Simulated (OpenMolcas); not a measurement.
## Run report: CoF$_{6}$ (charge −4), single-point calculation (part 1 of 2)

CoF$_{6}$, charge −4, multiplicity 2, computed with NEVPT2/ANO-RCC-VDZ, DKH2 (OpenMolcas 26.06).

The geometry comes from this level: GFN2-xTB.

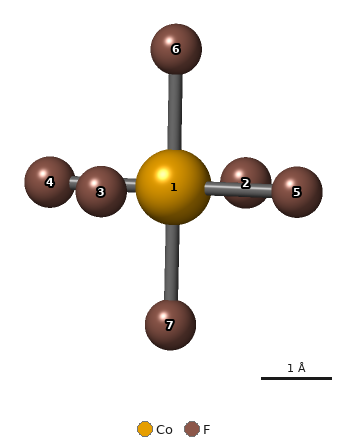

**Figure 1.** The structure (ball-and-stick view, seen at an oblique angle; atoms are numbered from 1 in the order of the input). Sticks mark near contacts.

### Input
```
>>> EXPORT MOLCAS_PRINT=2
&GATEWAY
Coord
7
angstrom
Co      -0.000960       0.001110       0.000720
F       -0.026540      -0.016500       2.374030
F        0.025740       0.013760      -2.372340
F        1.964520       0.006340       0.017370
F       -1.966030      -0.006700      -0.018480
F       -0.004540       1.975370       0.009810
F        0.007820      -1.973380      -0.011110
Basis = ANO-RCC-VDZ
Group = NoSym
RICD
&SEWARD
&RASSCF
FileOrb = $CurrDir/step2.RasOrb
Spin = 2
Nactel = 7 0 0
Inactive = 39
Ras2 = 5
OrbListing = Nothing
OrbAppear = Compact
&CASPT2
SC-NEVPT2
```

Machine: 1 thread of Arm Neoverse V1, 24 GiB of memory available, shared host.

Command:
```bash
export MOLCAS_MEM=1860
pymolcas step10.input > step10.log
```

### The program's output
```
--- Start Module: gateway ---

                                              &GATEWAY

                       available to each process: 1.9 GB of memory, 1 thread

++    Symmetry information:
      ---------------------

                    Character Table for C1

                             E
                    a        1  x, y, xy, Rz, z, xz, Ry, yz, Rx, I
--

++    Basis set information:
      ----------------------

      Basis set label: CO.ANO-RCC...5S4P2D.

      Electronic valence basis set:
      ------------------
      Associated Effective Charge  27.000000 au
      Associated Actual Charge     27.000000 au
      Nuclear Model: Point charge

      Shell  nPrim  nBasis  Cartesian Spherical Contaminant
         s      21       5        X
         p      15       4        X
         d      10       2                 X

      Basis set label: F.ANO-RCC...3S2P.

      Electronic valence basis set:
      ------------------
      Associated Effective Charge   9.000000 au
      Associated Actual Charge      9.000000 au
      Nuclear Model: Point charge

      Shell  nPrim  nBasis  Cartesian Spherical Contaminant
         s      14       3        X
         p       9       2        X
--

++    Molecular structure info:
      -------------------------

                    ************************************************
                    **** Cartesian Coordinates / bohr, angstrom ****
                    ************************************************

     Center  Label                x              y              z                     x              y              z
        1      CO1             -0.001814       0.002098       0.001361             -0.000960       0.001110       0.000720
        2      F2              -0.050153      -0.031180       4.486267             -0.026540      -0.016500       2.374030
        3      F3               0.048642       0.026003      -4.483073              0.025740       0.013760      -2.372340
        4      F4               3.712405       0.011981       0.032825              1.964520       0.006340       0.017370
        5      F5              -3.715258      -0.012661      -0.034922             -1.966030      -0.006700      -0.018480
        6      F6              -0.008579       3.732908       0.018538             -0.004540       1.975370       0.009810
        7      F7               0.014778      -3.729148      -0.020995              0.007820      -1.973380      -0.011110

                    ***************************************
                    *    InterNuclear Distances / bohr    *
                    ***************************************

               1 CO1           2 F2            3 F3            4 F4            5 F5            6 F6
    1 CO1      0.000000
    2 F2       4.485290        0.000000
    3 F3       4.484781        8.970066        0.000000
    4 F4       3.714365        5.830253        5.815212        0.000000
    5 F5       3.713651        5.820179        5.827047        7.428013        0.000000
    6 F6       3.730856        5.842148        5.831717        5.262246        5.269878        0.000000
    7 F7       3.731349        5.830487        5.832019        5.260360        5.265514        7.462197

               7 F7
    7 F7       0.000000

                    *******************************************
                    *    InterNuclear Distances / angstrom    *
                    *******************************************

               1 CO1           2 F2            3 F3            4 F4            5 F5            6 F6
    1 CO1      0.000000
    2 F2       2.373513        0.000000
    3 F3       2.373244        4.746754        0.000000
    4 F4       1.965557        3.085237        3.077278        0.000000
    5 F5       1.965179        3.079906        3.083541        3.930735        0.000000
    6 F6       1.974284        3.091531        3.086012        2.784660        2.788699        0.000000
    7 F7       1.974545        3.085361        3.086171        2.783663        2.786390        3.948825

               7 F7
    7 F7       0.000000
--

            Nuclear Potential Energy            572.98192774 au

--- Stop Module: gateway /rc=_RC_ALL_IS_WELL_ ---
--- Module gateway spent 1 second ---

--- Start Module: seward ---

                                              &SEWARD

                       available to each process: 1.9 GB of memory, 1 thread

               SEWARD will generate:
                  Multipole Moment integrals up to order  2
                  Kinetic Energy integrals
                  Nuclear Attraction integrals (point charge)
                  One-Electron Hamiltonian integrals
                  Velocity integrals
                  Relativistic Douglas-Kroll-Hess integrals:
                    - Parametrization         : EXP
                    - DKH order of Hamiltonian: 2
                    - DKH order of Properties : 0
                         - multipole moment operators
                         - electric potential operators
                         - contact operators
                  Orbital angular momentum around ( -0.0004   0.0005   0.0003 )
                  Velocity quadrupole around ( -0.0004   0.0005   0.0003 )
                  Atomic mean-field integrals
                  RI decomposed two-electron repulsion integrals stored Cholesky style
                   - acCD auxiliary basis
                   - CD Threshold:   1.00E-04

                   Integrals are discarded if absolute value <: 1.00E-14
                   Integral cutoff threshold is set to       <: 1.00E-16

            Nuclear Potential Energy            572.98192774 au

      Basis set specifications :
      Symmetry species         a
      Basis functions           81

--- Stop Module: seward /rc=_RC_ALL_IS_WELL_ ---
--- Module seward spent 2 seconds ---

--- Start Module: rasscf ---

                                              &RASSCF

                       available to each process: 1.9 GB of memory, 1 thread

      Header of the ONEINT file:
      --------------------------

      OrdInt status: non-squared

      Cartesian coordinates in angstrom:
      -----------------------------------------------------
      No.  Label        X            Y            Z
      -----------------------------------------------------
       1   CO1       -0.00096000   0.00111000   0.00072000
       2   F2        -0.02654000  -0.01650000   2.37403000
       3   F3         0.02574000   0.01376000  -2.37234000
       4   F4         1.96452000   0.00634000   0.01737000
       5   F5        -1.96603000  -0.00670000  -0.01848000
       6   F6        -0.00454000   1.97537000   0.00981000
       7   F7         0.00782000  -1.97338000  -0.01111000
      -----------------------------------------------------
      Nuclear repulsion energy =  572.98192774

++    Wave function specifications:
      -----------------------------

      Number of closed shell electrons          78
      Number of electrons in active shells       7
      Max number of holes in RAS1 space          0
      Max nr of electrons in RAS3 space          0
      Number of inactive orbitals               39
      Number of active orbitals                  5
      Number of secondary orbitals              37
      Spin quantum number                      0.5
      State symmetry                             1
--

++    Orbital specifications:
      -----------------------

      Symmetry species                           1
                                                 a
      Frozen orbitals                            0
      Inactive orbitals                         39
      Active orbitals                            5
      RAS1 orbitals                              0
      RAS2 orbitals                              5
      RAS3 orbitals                              0
      Secondary orbitals                        37
      Deleted orbitals                           0
      Number of basis functions                 81
--

++    CI expansion specifications:
      ----------------------------

      Number of CSFs                            40
      Number of determinants                    50
      Number of root(s) required                 1
      Root chosen for geometry opt.              1
      CI root used                               1

      highest root included in the CI            1
      max. size of the explicit Hamiltonian     40
--

++    Optimization specifications:
      ----------------------------

      RASSCF algorithm: LK RI/DF
      Maximum number of macro iterations       200
      Maximum number of SX iterations          100
      Threshold for RASSCF energy            1.000E-08
      Threshold for max MO rotation          1.000E-01
      Threshold for max BLB element          1.000E-04
      Level shift parameter                  5.000E-01
      Make Quasi-Newton update
--

      The MO-coefficients are taken from the file:
      step2.RasOrb
      Title: RASSCF average (pseudo-natural) orbitals

      Total molecular charge   -4.00

      ************************************************************************************************************************
      *                                            Wave function control section                                             *
      ************************************************************************************************************************

                                         RASSCF iterations: Energy and convergence statistics
                                         ----------------------------------------------------

          iter iter root      energy       change     param      element    value   shift minimum  type update hh:mm:ss
 Nr of preliminary CI iterations:   1
      Total energies have been shifted. Add                -1000.00 au
        1   1    6    1  -988.58928815    0.00E+00   1.22E-02   12  43 1  5.84E-02*  0.48   0.00    SX    NO    0:00:00
        2   1    6    1  -988.59062814   -1.34E-03*  2.62E-03   12  43 1  1.25E-02*  0.49   0.00    SX    NO    0:00:00
        3   1    6    1  -988.59074396   -1.16E-04* -1.33E-03   40  72 1  4.73E-03*  0.48   0.00    SX    NO    0:00:00
        4   1    5    1  -988.59076387   -1.99E-05*  7.94E-04   42  70 1  2.63E-03*  0.48   0.00    SX    NO    0:00:00
        5   1    5    1  -988.59076897   -5.10E-06*  5.63E-04   40  72 1  1.38E-03*  0.48   0.84    QN   YES    0:00:00
        6   1    5    1  -988.59077088   -1.91E-06*  2.75E-04   40  72 1  3.05E-04*  0.48   1.49    LS   YES    0:00:00
        7   1    4    1  -988.59077110   -2.21E-07*  3.01E-04   40  72 1 -2.19E-04*  0.48   1.01    QN   YES    0:00:00
        8   1    4    1  -988.59077122   -1.14E-07*  2.00E-04   40  72 1 -6.92E-05   0.48   1.38    QN   YES    0:00:00
        9   1    4    1  -988.59077124   -1.97E-08*  2.99E-04   42  70 1 -3.58E-05   0.48   2.50    LS   YES    0:00:00
       10   1    4    1  -988.59077121    2.39E-08*  1.77E-04   12  43 1  1.02E-04*  0.48   0.16    LS   YES    0:00:00
       11   1    4    1  -988.59077124   -2.54E-08*  5.57E-05   41  71 1 -5.67E-05   0.48   1.22    QN   YES    0:00:00
       12   1    3    1  -988.59077124   -1.70E-09  -1.42E-05   41  71 1 -1.29E-05   0.48   0.54    QN   YES    0:00:00
      Convergence after 12 iterations
       13   1    3    1  -988.59077124   -7.24E-10  -1.42E-05   33  45 1 -2.61E-06   0.48   0.54    QN   YES    0:00:00
```

Cost: the OpenMolcas run behind this (7 atoms in its input) took 9.3 s of wall time on one thread of Arm Neoverse V1. The machine was shared, so the time is rough.
